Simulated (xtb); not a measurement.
Geometry relaxation, with input and output: SnNH4Br (part 1 of 4)

- system: SnNH4Br
- method: GFN2-xTB, GBSA solvent dmso (xtb 6.7.1)

The geometry: force field.

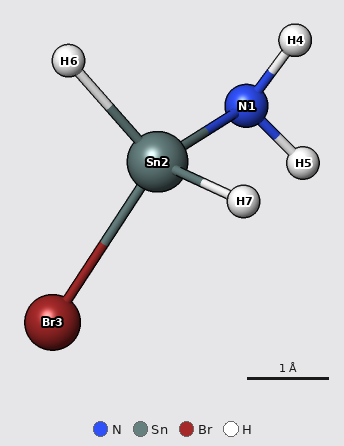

*The starting structure (ball-and-stick view, seen at a tilt; atoms are numbered from 1 in the order of the input). Sticks mark near contacts.*

Bond lengths as drawn: Br–Sn 2.51 Å, H–N 1.04 to 1.10 Å, H–Sn 1.76 to 1.77 Å and N–Sn 2.01 Å.

### The input (geom.xyz)
```
7
start
N     -1.202700     0.081900    -0.586000
Sn     0.516100     0.028100     0.449800
Br     0.746400    -2.266500     1.432800
H     -1.205400     1.077300    -1.056100
H     -1.180300    -0.584200    -1.384000
H      0.504900     1.241800     1.728700
H      1.882300     0.353600    -0.630800
```

Hardware: 1 thread of Intel Xeon (Emerald Rapids), 128 GiB of memory available, shared host.

Run as:
```bash
xtb geom.xyz --gbsa dmso reference --opt vtight --json --cma --gfn 2 -P 1 > run.log 2> xtb.err
```

### What the program printed
```
* xtb version 6.7.1
   ID    Z sym.   atoms
    1    7 N      1
    2   50 Sn     2
    3   35 Br     3
    4    1 H      4-7

           -------------------------------------------------
          |                Calculation Setup                |
           -------------------------------------------------

          program call               : xtb geom.xyz --gbsa dmso reference --opt vtight --json --cma --gfn 2 -P 1
          coordinate file            : geom.xyz
          omp threads                :                     1

           -------------------------------------------------
          |                 G F N 2 - x T B                 |
           -------------------------------------------------

      * Hamiltonian:
        H0-scaling (s, p, d)           1.850000    2.230000    2.230000
        zeta-weighting                 0.500000
      * Dispersion:
        s8                             2.700000
        a1                             0.520000
        a2                             5.000000
        s9                             5.000000
      * Repulsion:
        kExp                           1.500000    1.000000
        rExp                           1.000000
      * Coulomb:
        alpha                          2.000000
        third order                    shell-resolved
        anisotropic                    true
        a3                             3.000000
        a5                             4.000000
        cn-shift                       1.200000
        cn-exp                         4.000000
        max-rad                        5.000000

      * Solvation model:               GBSA
        Solvent                        dmso
        Parameter file                 internal GFN2-xTB/GBSA
        Dielectric constant                4.6680E+01
        Reference state                gsolv=reference [X=1]
        Free energy shift                  4.2934E-03 Eh       2.6941E+00 kcal/mol
        Temperature                        2.9815E+02 K
        Density                            1.1000E+00 kg/L
        Solvent mass                       7.8130E+01 g/mol
        Interaction kernel             Still
        Born radius scaling (c1)           1.6395E+00
        Born radii integrator          GBOBC
        Born offset                        2.2292E-03 a0       4.2127E-03 AA
        H-bond correction              true
        Ion screening                  false
        Surface tension                    1.0000E-05 Eh       1.5569E+01 dyn/cm
        Grid points                               230 per atom

          ...................................................
          :                      SETUP                      :
          :.................................................:
          :  # basis functions                  28          :
          :  # atomic orbitals                  26          :
          :  # shells                           12          :
          :  # electrons                        20          :
          :  max. iterations                   250          :
          :  Hamiltonian                  GFN2-xTB          :
          :  restarted?                      false          :
          :  GBSA solvation                   true          :
          :  PC potential                    false          :
          :  electronic temp.          300.0000000     K    :
          :  accuracy                    1.0000000          :
          :  -> integral cutoff          0.2500000E+02      :
          :  -> integral neglect         0.1000000E-07      :
          :  -> SCF convergence          0.1000000E-05 Eh   :
          :  -> wf. convergence          0.1000000E-03 e    :
          :  Broyden damping             0.4000000          :
          :  net charge                          0          :
          :  unpaired electrons                  0          :
          ...................................................

 iter      E             dE          RMSdq      gap      omega  full diag
   1    -10.0573998 -0.100574E+02  0.179E+01    2.89       0.0  T
   2     -9.5604614  0.496938E+00  0.330E+01    4.62       1.0  T
   3    -10.9415921 -0.138113E+01  0.173E+01    4.15       1.0  T
   4    -11.0707535 -0.129161E+00  0.106E+01    3.96       1.0  T
   5    -11.1754896 -0.104736E+00  0.607E+00    3.42       1.0  T
   6    -11.1881077 -0.126181E-01  0.333E+00    3.55       1.0  T
   7    -11.1893564 -0.124871E-02  0.215E+00    3.61       1.0  T
   8    -11.1925803 -0.322393E-02  0.694E-01    3.67       1.0  T
   9    -11.1929807 -0.400312E-03  0.475E-01    3.65       1.0  T
  10    -11.1930878 -0.107116E-03  0.318E-01    3.63       1.0  T
  11    -11.1931117 -0.239269E-04  0.125E-01    3.61       1.0  T
  12    -11.1931162 -0.450779E-05  0.934E-02    3.61       1.0  T
  13    -11.1931187 -0.251617E-05  0.720E-03    3.62       5.2  T
  14    -11.1931187 -0.718164E-08  0.877E-03    3.62       4.3  T
  15    -11.1931187  0.611218E-08  0.548E-03    3.62       6.9  T
  16    -11.1931187 -0.198040E-07  0.565E-04    3.62      66.8  T
  17    -11.1931187 -0.176481E-10  0.315E-04    3.62     120.0  T

   *** convergence criteria satisfied after 17 iterations ***

         #    Occupation            Energy/Eh            Energy/eV
      -------------------------------------------------------------
         1        2.0000           -0.8461075             -23.0238
       ...           ...                  ...                  ...
         4        2.0000           -0.5148753             -14.0105
         5        2.0000           -0.4813593             -13.0985
         6        2.0000           -0.4595607             -12.5053
         7        2.0000           -0.4526387             -12.3169
         8        2.0000           -0.4223578             -11.4929
         9        2.0000           -0.4202494             -11.4356
        10        2.0000           -0.4155669             -11.3081 (HOMO)
        11                         -0.2826699              -7.6918 (LUMO)
        12                         -0.1544387              -4.2025
        13                         -0.1340487              -3.6477
        14                         -0.1318473              -3.5877
        15                         -0.0634407              -1.7263
       ...                                ...                  ...
        26                          0.9024379              24.5566
      -------------------------------------------------------------
                  HL-Gap            0.1328969 Eh            3.6163 eV
             Fermi-level           -0.3491184 Eh           -9.5000 eV

 SCC (total)                   0 d,  0 h,  0 min,  0.005 sec
 SCC setup                      ...        0 min,  0.000 sec (  3.567%)
 Dispersion                     ...        0 min,  0.000 sec (  0.578%)
 classical contributions        ...        0 min,  0.000 sec (  0.216%)
 integral evaluation            ...        0 min,  0.001 sec ( 14.503%)
 iterations                     ...        0 min,  0.003 sec ( 58.048%)
 molecular gradient             ...        0 min,  0.001 sec ( 21.646%)
 printout                       ...        0 min,  0.000 sec (  1.267%)

         :::::::::::::::::::::::::::::::::::::::::::::::::::::
         ::                     SUMMARY                     ::
         :::::::::::::::::::::::::::::::::::::::::::::::::::::
         :: total energy             -11.160549183465 Eh    ::
         :: total w/o Gsasa/hb       -11.149358557081 Eh    ::
         :: gradient norm              0.071517356986 Eh/a0 ::
         :: HOMO-LUMO gap              3.616309441328 eV    ::
         ::.................................................::
         :: SCC energy               -11.193115780814 Eh    ::
         :: -> isotropic ES            0.016293879806 Eh    ::
         :: -> anisotropic ES          0.001389035775 Eh    ::
         :: -> anisotropic XC          0.002483262538 Eh    ::
         :: -> dispersion             -0.003893368956 Eh    ::
         :: -> Gsolv                  -0.013803996068 Eh    ::
         ::    -> Gelec               -0.002613369684 Eh    ::
         ::    -> Gsasa               -0.011607526959 Eh    ::
         ::    -> Ghb                 -0.003876488785 Eh    ::
         ::    -> Gshift               0.004293389360 Eh    ::
         :: repulsion energy           0.032566597348 Eh    ::
         :: add. restraining           0.000000000000 Eh    ::
         :: total charge              -0.000000000000 e     ::
         :::::::::::::::::::::::::::::::::::::::::::::::::::::

      -----------------------------------------------------------
     |                   =====================                   |
     |                        A N C O P T                        |
     |                   =====================                   |
     |               Approximate Normal Coordinate               |
     |                Rational Function Optimizer                |
      -----------------------------------------------------------
      -----------------------------------------------------------
     |                   =====================                   |
     |                        A N C O P T                        |
     |                   =====================                   |
     |               Approximate Normal Coordinate               |
     |                Rational Function Optimizer                |
      -----------------------------------------------------------

          ...................................................
          :                      SETUP                      :
          :.................................................:
          :   optimization level         verytight          :
          :   max. optcycles                   200          :
          :   ANC micro-cycles                  20          :
          :   degrees of freedom                15          :
          :.................................................:
          :   RF solver                   davidson          :
          :   write xtbopt.log                true          :
          :   linear?                        false          :
          :   energy convergence         0.1000000E-06 Eh   :
          :   grad. convergence          0.2000000E-03 Eh/α :
          :   maxmium RF displ.          1.0000000          :
          :   Hlow (freq-cutoff)         0.1000000E-01      :
          :   Hmax (freq-cutoff)         5.0000000          :
          :   S6 in model hess.         20.0000000          :
          ...................................................

generating ANC from exact Hessian ...
Using Lindh-Hessian (1995)
 Shifting diagonal of input Hessian by    9.3366391688116546E-003
 Lowest  eigenvalues of input Hessian
    0.000000    0.000000    0.000000    0.000000    0.000000    0.000000
    0.010000    0.010129    0.010904    0.011012    0.011387    0.011789
    0.027800    0.036536    0.051373    0.111780    0.141269    0.157074
 Highest eigenvalues
    0.111780    0.141269    0.157074    0.362657    0.857550    1.082340

........................................................................
.............................. CYCLE    1 ..............................
........................................................................

 iter      E             dE          RMSdq      gap      omega  full diag
   1    -11.1931187 -0.111931E+02  0.755E-05    3.62       0.0  T
   2    -11.1931187 -0.852651E-12  0.600E-05    3.62     630.4  T
   3    -11.1931187  0.244249E-11  0.579E-05    3.62     652.7  T
     SCC iter.                  ...        0 min,  0.001 sec
     gradient                   ...        0 min,  0.001 sec
 * total energy  :   -11.1605492 Eh     change       -0.5466383E-10 Eh
   gradient norm :     0.0715129 Eh/α   predicted     0.0000000E+00 (-100.00%)
   displ. norm   :     0.3710516 α      lambda       -0.1047667E-01
   maximum displ.:     0.2824552 α      in ANC's #5, #9, #10, ...

........................................................................
.............................. CYCLE    2 ..............................
........................................................................

 iter      E             dE          RMSdq      gap      omega  full diag
   1    -11.2081225 -0.112081E+02  0.152E+00    3.98       0.0  T
   2    -11.2080919  0.306851E-04  0.757E-01    3.89       1.0  T
   3    -11.2073188  0.773082E-03  0.140E+00    3.95       1.0  T
   4    -11.2084129 -0.109411E-02  0.583E-01    3.94       1.0  T
   5    -11.2086006 -0.187760E-03  0.369E-01    3.93       1.0  T
   6    -11.2086791 -0.784976E-04  0.113E-01    3.92       1.0  T
   7    -11.2086874 -0.824942E-05  0.161E-02    3.92       2.3  T
   8    -11.2086872  0.162734E-06  0.257E-02    3.92       1.5  T
   9    -11.2086875 -0.271486E-06  0.166E-02    3.92       2.3  T
  10    -11.2086876 -0.107846E-06  0.369E-03    3.92      10.2  T
  11    -11.2086876 -0.607493E-08  0.119E-03    3.92      31.8  T
  12    -11.2086876 -0.641913E-09  0.376E-04    3.92     100.5  T
  13    -11.2086876 -0.962235E-10  0.121E-04    3.92     311.6  T
     SCC iter.                  ...        0 min,  0.002 sec
     gradient                   ...        0 min,  0.001 sec
 * total energy  :   -11.1678221 Eh     change       -0.7272917E-02 Eh
   gradient norm :     0.0355766 Eh/α   predicted    -0.5959553E-02 ( -18.06%)
   displ. norm   :     0.2997598 α      lambda       -0.4206794E-02
   maximum displ.:     0.1694830 α      in ANC's #4, #5, #6, ...

........................................................................
.............................. CYCLE    3 ..............................
........................................................................

 iter      E             dE          RMSdq      gap      omega  full diag
   1    -11.2223061 -0.112223E+02  0.120E+00    4.18       0.0  T
   2    -11.2223329 -0.267925E-04  0.713E-01    4.18       1.0  T
   3    -11.2223342 -0.123468E-05  0.192E-01    4.18       1.0  T
   4    -11.2223343 -0.100893E-06  0.543E-02    4.18       1.0  T
   5    -11.2223333  0.926100E-06  0.104E-01    4.18       1.0  T
   6    -11.2223409 -0.750551E-05  0.274E-02    4.18       1.4  T
   7    -11.2223414 -0.542060E-06  0.125E-02    4.18       3.0  T
   8    -11.2223414  0.111108E-07  0.131E-02    4.18       2.9  T
   9    -11.2223414 -0.499747E-07  0.812E-03    4.18       4.7  T
  10    -11.2223415 -0.364117E-07  0.187E-03    4.18      20.2  T
  11    -11.2223415 -0.173688E-08  0.299E-04    4.18     126.4  T
  12    -11.2223415 -0.260982E-10  0.994E-05    4.18     380.1  T
     SCC iter.                  ...        0 min,  0.001 sec
     gradient                   ...        0 min,  0.001 sec
 * total energy  :   -11.1687309 Eh     change       -0.9088203E-03 Eh
   gradient norm :     0.0288671 Eh/α   predicted    -0.2292399E-02 ( 152.24%)
   displ. norm   :     0.2095915 α      lambda       -0.2364529E-02
   maximum displ.:     0.1240418 α      in ANC's #5, #7, #8, ...

........................................................................
.............................. CYCLE    4 ..............................
........................................................................

 iter      E             dE          RMSdq      gap      omega  full diag
   1    -11.2171020 -0.112171E+02  0.667E-01    4.07       0.0  T
   2    -11.2171378 -0.358207E-04  0.361E-01    4.04       1.0  T
   3    -11.2169663  0.171470E-03  0.472E-01    4.06       1.0  T
   4    -11.2171671 -0.200804E-03  0.113E-01    4.06       1.0  T
   5    -11.2171749 -0.778844E-05  0.399E-02    4.06       1.0  T
   6    -11.2171757 -0.740458E-06  0.141E-02    4.05       2.7  T
   7    -11.2171758 -0.109846E-06  0.934E-03    4.05       4.0  T
   8    -11.2171758 -0.380797E-07  0.569E-03    4.05       6.6  T
   9    -11.2171758 -0.124965E-07  0.237E-03    4.05      15.9  T
  10    -11.2171758 -0.122414E-08  0.611E-04    4.05      61.9  T
  11    -11.2171758 -0.822435E-10  0.236E-04    4.05     160.1  T
     SCC iter.                  ...        0 min,  0.001 sec
     gradient                   ...        0 min,  0.001 sec
 * total energy  :   -11.1699108 Eh     change       -0.1179918E-02 Eh
   gradient norm :     0.0095228 Eh/α   predicted    -0.1234201E-02 (   4.60%)
   displ. norm   :     0.1046005 α      lambda       -0.2690016E-03
   maximum displ.:     0.0809255 α      in ANC's #5, #1, #2, ...

........................................................................
.............................. CYCLE    5 ..............................
........................................................................

 iter      E             dE          RMSdq      gap      omega  full diag
   1    -11.2181932 -0.112182E+02  0.449E-01    4.05       0.0  T
   2    -11.2182009 -0.772264E-05  0.223E-01    4.06       1.0  T
   3    -11.2181981  0.283705E-05  0.117E-01    4.06       1.0  T
   4    -11.2181975  0.579231E-06  0.656E-02    4.06       1.0  T
   5    -11.2182030 -0.551021E-05  0.206E-02    4.06       1.8  T
   6    -11.2182032 -0.156870E-06  0.189E-02    4.06       2.0  T
   7    -11.2182034 -0.247903E-06  0.123E-02    4.06       3.1  T
   8    -11.2182035 -0.227892E-07  0.695E-03    4.06       5.4  T
   9    -11.2182035 -0.963713E-08  0.149E-03    4.06      25.4  T
  10    -11.2182035 -0.116625E-08  0.283E-04    4.06     133.5  T
  11    -11.2182035 -0.129248E-10  0.293E-04    4.06     129.1  T
     SCC iter.                  ...        0 min,  0.001 sec
     gradient                   ...        0 min,  0.001 sec
 * total energy  :   -11.1700384 Eh     change       -0.1275459E-03 Eh
   gradient norm :     0.0057280 Eh/α   predicted    -0.1359727E-03 (   6.61%)
   displ. norm   :     0.0954102 α      lambda       -0.1881494E-03
   maximum displ.:     0.0770486 α      in ANC's #2, #6, #13, ...
```

Timing: the xtb run behind this (7 atoms in its input) needed 0.096 s (wall time) on one thread of Intel Xeon Platinum 8559C (Emerald Rapids). The machine was shared with other jobs.
